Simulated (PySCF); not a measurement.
# C₆H₆O₂: a tour of settings, part 2 of 2

PySCF 2.14.0. Atoms count from 0. The steps go on from the part before.

## 6. Spin-spin couplings: LDA/6-31G*

Job settings and geometry (Å):

```
{"job": {"kind": "j", "xc": "LDA", "basis": "6-31G*", "grid": 4}, "charge": 0, "multiplicity": 1}
C      2.521396     0.653717     0.052247
C      1.730362    -0.382739    -0.214271
C      0.297028    -0.364518    -0.127368
C     -0.624812    -1.349405    -0.368765
C     -1.903805    -0.794874    -0.130839
C     -1.672260     0.496995     0.240571
O     -2.533352     1.468312     0.578610
O     -0.359686     0.778365     0.250590
H      2.114777     1.601621     0.360166
H      3.591228     0.584249    -0.029536
H      2.141300    -1.333878    -0.523049
H     -0.413999    -2.352434    -0.679303
H     -2.855310    -1.273325    -0.219745
H     -2.033545     2.267440     0.788525
```

Level: LDA/6-31G* indirect spin-spin coupling, non-relativistic, gas phase.

Output:

```text
coarse grid: 12408 points
cycle   1  E = -379.3338290615  dE =  1.399e+00  |g| = 8.747e-01  |ddm| = 4.088e+00
cycle   2  E = -379.0911624171  dE =  2.427e-01  |g| = 1.393e+00  |ddm| = 1.901e+00
cycle   3  E = -379.4885386564  dE = -3.974e-01  |g| = 2.260e-01  |ddm| = 1.219e+00
cycle   4  E = -379.5001699515  dE = -1.163e-02  |g| = 8.925e-02  |ddm| = 3.319e-01
cycle   5  E = -379.5021131404  dE = -1.943e-03  |g| = 4.588e-02  |ddm| = 1.449e-01
cycle   6  E = -379.5026824808  dE = -5.693e-04  |g| = 1.225e-02  |ddm| = 5.392e-02
cycle   7  E = -379.5027088106  dE = -2.633e-05  |g| = 5.462e-03  |ddm| = 1.482e-02
cycle   8  E = -379.5027151514  dE = -6.341e-06  |g| = 8.514e-04  |ddm| = 4.928e-03
final grid: 322416 points
cycle   9  E = -379.4392753527  dE = -2.639e-05  |g| = 5.322e-03  |ddm| = 2.879e-02
cycle  10  E = -379.4392685774  dE =  6.775e-06  |g| = 7.503e-03  |ddm| = 1.230e-02
cycle  11  E = -379.4392815536  dE = -1.298e-05  |g| = 1.900e-03  |ddm| = 7.704e-03
cycle  12  E = -379.4392825869  dE = -1.033e-06  |g| = 3.229e-04  |ddm| = 2.328e-03
cycle  13  E = -379.4392826063  dE = -1.937e-08  |g| = 1.951e-04  |ddm| = 5.178e-04
cycle  14  E = -379.4392826162  dE = -9.899e-09  |g| = 5.866e-05  |ddm| = 2.332e-04
cycle  15  E = -379.4392826169  dE = -7.557e-10  |g| = 9.401e-06  |ddm| = 5.559e-05
converged SCF energy = -379.4392826169

Indirect spin-spin couplings (Hz)
  i      j    bonds     total        FC       PSO       DSO        SD
  0 C    1 C    1     79.836    87.244    -7.570     0.162         -
  0 C    2 C    2     -1.653    -1.546    -0.100    -0.007         -
  0 C    3 C    3      4.465     3.952     0.596    -0.082         -
  0 C    4 C    4      0.301     0.346     0.029    -0.075         -
  0 C    5 C    4      0.364     0.485    -0.060    -0.062         -
  0 C    7 O    3     -1.571    -1.486    -0.065    -0.020         -
  0 C    8 H    1    140.578   139.480     0.349     0.748         -
  0 C    9 H    1    143.291   142.208     0.411     0.672         -
  0 C   10 H    2     -0.679     0.882    -1.041    -0.521         -
  0 C   11 H    4     -0.585    -0.572     0.285    -0.298         -
  0 C   12 H    5      0.211     0.355     0.162    -0.307         -
  1 C    2 C    1     81.058    83.551    -2.806     0.313         -
  1 C    3 C    2      4.618     4.648    -0.017    -0.013         -
  1 C    4 C    3      2.015     1.975     0.118    -0.078         -
  1 C    5 C    3      3.592     3.506     0.165    -0.079         -
  1 C    7 O    2     -7.650    -7.892     0.252    -0.010         -
  1 C    8 H    2     -0.506     1.187    -1.260    -0.433         -
  1 C    9 H    2     -0.311     1.316    -1.145    -0.482         -
  1 C   10 H    1    138.106   136.859     0.253     0.994         -
  1 C   11 H    3      1.133     1.199    -0.043    -0.024         -
  1 C   12 H    4      0.196     0.324     0.227    -0.356         -
  1 C   13 H    5      0.180     0.245     0.129    -0.194         -
  2 C    3 C    1     88.616    94.524    -6.216     0.308         -
  2 C    4 C    2      1.892     1.907    -0.045     0.030         -
  2 C    5 C    2      3.853     3.559     0.251     0.043         -
  2 C    6 O    3      0.660    -0.140     0.739     0.060         -
  2 C    7 O    1     11.696     7.969     3.912    -0.185         -
  2 C    8 H    3      6.156     6.259    -0.205     0.102         -
  2 C    9 H    3      8.290     8.547     0.132    -0.390         -
  2 C   10 H    2     11.000    11.429    -0.431     0.001         -
  2 C   11 H    2      7.926     9.114    -0.926    -0.263         -
  2 C   12 H    3      4.940     5.191     0.265    -0.516         -
  2 C   13 H    4     -0.857    -0.408    -0.070    -0.379         -
  3 C    4 C    1     76.949    80.644    -3.957     0.262         -
  3 C    5 C    2      6.590     6.570    -0.034     0.054         -
  3 C    6 O    3     -1.391    -1.524     0.076     0.057         -
  3 C    7 O    2      0.659    -0.467     1.125     0.002         -
  3 C    8 H    4     -0.797    -0.779     0.277    -0.295         -
  3 C    9 H    4     -0.173    -0.172     0.304    -0.304         -
  3 C   10 H    3      1.275     1.409    -0.216     0.082         -
  3 C   11 H    1    144.940   143.782     0.110     1.048         -
  3 C   12 H    2      1.530     2.341    -0.438    -0.373         -
  3 C   13 H    4      0.371     0.642     0.218    -0.489         -
  4 C    5 C    1    108.365   113.364    -5.343     0.344         -
  4 C    6 O    2     -8.896    -9.847     0.926     0.026         -
  4 C    7 O    2     -1.513    -2.345     0.825     0.007         -
  4 C    9 H    5      0.279     0.408     0.164    -0.293         -
  4 C   10 H    4     -0.179    -0.089     0.188    -0.277         -
  4 C   11 H    2      2.494     3.295    -0.456    -0.345         -
  4 C   12 H    1    147.849   146.366     0.411     1.072         -
  4 C   13 H    3      3.548     4.097     0.189    -0.737         -
  5 C    6 O    1     12.352     9.722     2.790    -0.161         -
  5 C    7 O    1     11.719     6.478     5.437    -0.195         -
  5 C    8 H    5     -0.360    -0.350     0.132    -0.142         -
  5 C    9 H    5     -0.506    -0.391     0.181    -0.296         -
  5 C   10 H    4      0.626     0.752     0.218    -0.343         -
  5 C   11 H    3      6.574     6.839     0.218    -0.484         -
  5 C   12 H    2      4.533     5.505    -0.747    -0.225         -
  5 C   13 H    2     -3.231    -2.500    -0.354    -0.378         -
  6 O   11 H    4     -0.544    -0.727    -0.051     0.234         -
  6 O   12 H    3      0.580     0.369     0.148     0.063         -
  6 O   13 H    1    -69.298   -59.159    -9.643    -0.495         -
  7 O    9 H    4      0.221     0.200    -0.120     0.141         -
  7 O   10 H    3     -4.905    -5.163     0.022     0.235         -
  7 O   11 H    3     -1.118    -1.484     0.053     0.313         -
  7 O   12 H    3     -1.151    -1.457    -0.019     0.325         -
  7 O   13 H    3     -0.523    -0.957     0.614    -0.180         -
  8 H    9 H    2     -0.826     0.428     2.121    -3.376         -
  8 H   10 H    3     10.666    12.398     1.450    -3.182         -
  8 H   11 H    5     -0.245     0.267     0.766    -1.278         -
  8 H   12 H    6     -0.315     0.112     0.670    -1.098         -
  8 H   13 H    7      0.328     0.054    -0.413     0.688         -
  9 H   10 H    3      8.053     8.713    -0.022    -0.639         -
  9 H   12 H    6     -0.185     0.259     0.632    -1.076         -
  9 H   13 H    7     -0.177     0.054     0.316    -0.547         -
 10 H   12 H    5     -0.383     0.039     0.689    -1.112         -
 10 H   13 H    6     -0.446    -0.022     0.689    -1.114         -
 11 H   12 H    3      2.622     3.147     0.400    -0.925         -
 11 H   13 H    5     -0.324     0.422     1.107    -1.853         -
 12 H   13 H    4     -1.134    -0.064     1.558    -2.628         -
```

Wall time 14 s (1 thread of Arm Neoverse V2, shared host).

This basis has no tight s functions, so the Fermi-contact terms are rough.

Couplings of 1 Hz or more, nine at most for each number of bonds (isotopes 13C, 1H, 17O):

| pair | bonds | J (Hz) | Fermi contact (Hz) | dihedral (°) |
| --- | --- | --- | --- | --- |
| C4–H12 | 1 | 147.8 | 146.4 | – |
| C3–H11 | 1 | 144.9 | 143.8 | – |
| C0–H9 | 1 | 143.3 | 142.2 | – |
| C0–H8 | 1 | 140.6 | 139.5 | – |
| C1–H10 | 1 | 138.1 | 136.9 | – |
| C4–C5 | 1 | 108.4 | 113.4 | – |
| C2–C3 | 1 | 88.6 | 94.5 | – |
| C1–C2 | 1 | 81.1 | 83.6 | – |
| C0–C1 | 1 | 79.8 | 87.2 | – |
| C2–H10 | 2 | 11.0 | 11.4 | – |
| C4–O6 | 2 | -8.9 | -9.8 | – |
| C2–H11 | 2 | 7.9 | 9.1 | – |
| C1–O7 | 2 | -7.7 | -7.9 | – |
| C3–C5 | 2 | 6.6 | 6.6 | – |
| C1–C3 | 2 | 4.6 | 4.6 | – |
| C5–H12 | 2 | 4.5 | 5.5 | – |
| C2–C5 | 2 | 3.9 | 3.6 | – |
| C5–H13 | 2 | -3.2 | -2.5 | – |
| H8–H10 | 3 | 10.7 | 12.4 | -180 |
| C2–H9 | 3 | 8.3 | 8.5 | -180 |
| H9–H10 | 3 | 8.1 | 8.7 | 0 |
| C5–H11 | 3 | 6.6 | 6.8 | 180 |
| C2–H8 | 3 | 6.2 | 6.3 | 0 |
| C2–H12 | 3 | 4.9 | 5.2 | 180 |
| O7–H10 | 3 | -4.9 | -5.2 | -180 |
| C0–C3 | 3 | 4.5 | 4.0 | -180 |
| C1–C5 | 3 | 3.6 | 3.5 | 180 |
| H12–H13 | 4 | -1.1 | -0.1 | – |

The spin-dipole term was not solved, so all couplings lack that part.

The response was solved for the nuclei of C, H alone, so couplings that need other nuclei can be missing.

Quadrupole couplings from the field gradients of the same density:

| atom | isotope | eQq/h (MHz) | η |
| --- | --- | --- | --- |
| O6 | 17O | -9.190 | 0.91 |
| O7 | 17O | -7.869 | 0.31 |

Shifts (PBE0/pcSseg-1, scaled to CDCl3 for protons on carbon, raw for the others) and these couplings together give the proton spectrum at 300 MHz below.

1H NMR δ 6.19 (dd, J = 10.7, 8.1 Hz, 1H), 6.16 (d, J = 2.6 Hz, 1H), 5.40 (d, J = 10.7 Hz, 1H), 5.27 (d, J = 2.6 Hz, 1H), 4.92 (d, J = 8.1 Hz, 1H), 4.80 (br s, 1H).

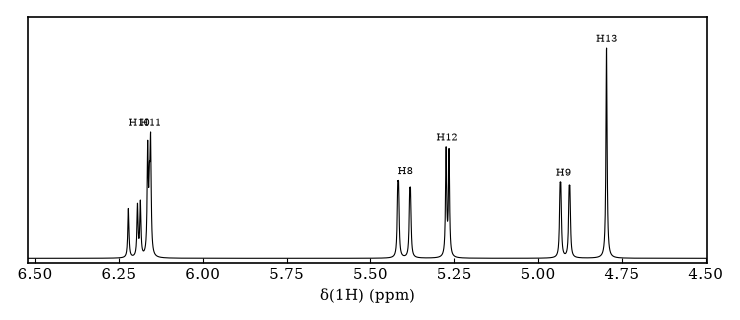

Simulated proton spectrum at 300 MHz, by exact diagonalisation of each spin system; lines 1.2 Hz wide, exchangeable protons uncoupled.

## 7. Side by side: NMR shifts

Shifts (ppm) of some atoms, chosen among heavy atoms and hydrogens apart, with basis size and wall time:

| run | C5 | C1 | C0 | H10 | H13 | O7 | O6 | functions | time |
| --- | --- | --- | --- | --- | --- | --- | --- | --- | --- |
| PBE0/pcSseg-1 | 165.6 | 132.1 | 112.0 | 6.45 | 4.80 | 271.2 | 111.1 | 166 | 15 s |
| PBE0/6-31++G** | 153.9 | 123.2 | 103.2 | 6.72 | 4.89 | 243.5 | 93.3 | 180 | 46 s |

## 8. Comparing the runs: electronic excitations

Excitations and ground-state properties, with basis size and wall time:

| run | lowest singlet (eV) | brightest (eV) | f | gap (eV) | α (Å³) | μ (D) | functions | time |
| --- | --- | --- | --- | --- | --- | --- | --- | --- |
| PBE0/def2-SVPD | 4.62 | 4.62 | 0.457 | 4.96 | 12.44 | 0.33 | 214 | 25 s |
| KT2/IGLO-II | 4.40 | 4.40 | 0.431 | 3.25 | 11.82 | 0.50 | 212 | 29 s |

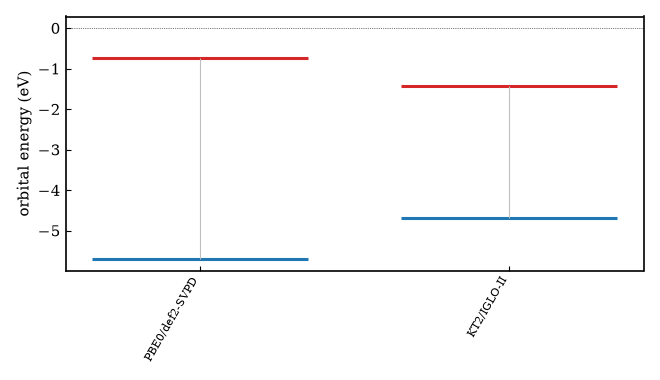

HOMO (blue) and LUMO (red) run by run.

## 9. Outcome

This closing draws on all 2 parts.

| quantity | value |
| --- | --- |
| 13C shifts against TMS (PBE0/pcSseg-1) | 165.6, 148.7, 132.1, 121.0, 112.0, 88.7 ppm |
| 1H shifts against TMS (PBE0/pcSseg-1) | 6.45, 6.42, 5.61, 5.48, 5.11, 4.80 ppm |
| 17O shifts against H2O (PBE0/pcSseg-1) | 271.2, 111.1 ppm |
| lowest singlet (PBE0/def2-SVPD) | 4.62 eV (269 nm), f = 0.457 |
| lowest triplet | 2.74 eV |
| largest coupling of the table (LDA/6-31G*) | 1J(C,H) C4–H12, 147.8 Hz |
| range of the shift of O7 | 243.5 to 271.2 ppm |
| range of the lowest singlet | 4.40 to 4.62 eV |

Single values in the summary come from the first run of each kind that ended normally (PBE0/pcSseg-1; PBE0/def2-SVPD; LDA/6-31G*), which need not be the best level. At PBE0/pcSseg-1: The widest tensor belongs to O7: span 232 ppm, with a paramagnetic part of -341 ppm. NICS(1)zz of -19 ppm above the planar ring from C2 marks a diatropic (aromatic) ring current. The first singlet state (HOMO→LUMO 0.98) lies at 4.62 eV and is bright. The lowest triplet lies 1.87 eV below the lowest singlet (triplets in Tamm-Dancoff, singlets in full TDDFT). Of the pairs tabulated at LDA/6-31G*, C4–H12 couples most strongly (147.8 Hz; Fermi contact 146.4 Hz). Couplings across rotatable bonds belong to this one conformer; where others are populated, the observed values are averages. Across the 2 runs the shift of O7 moves most, between 243.5 (PBE0/6-31++G**) and 271.2 ppm (PBE0/pcSseg-1). The lowest singlet runs from 4.40 eV (KT2/IGLO-II) to 4.62 eV (PBE0/def2-SVPD), while the orbital gap spans 3.25 to 4.96 eV. The lowest state need not be the same one in every run. The runs solved for a few states only, so the brightest column depends on that window. Couplings from bases without tight functions are rough.
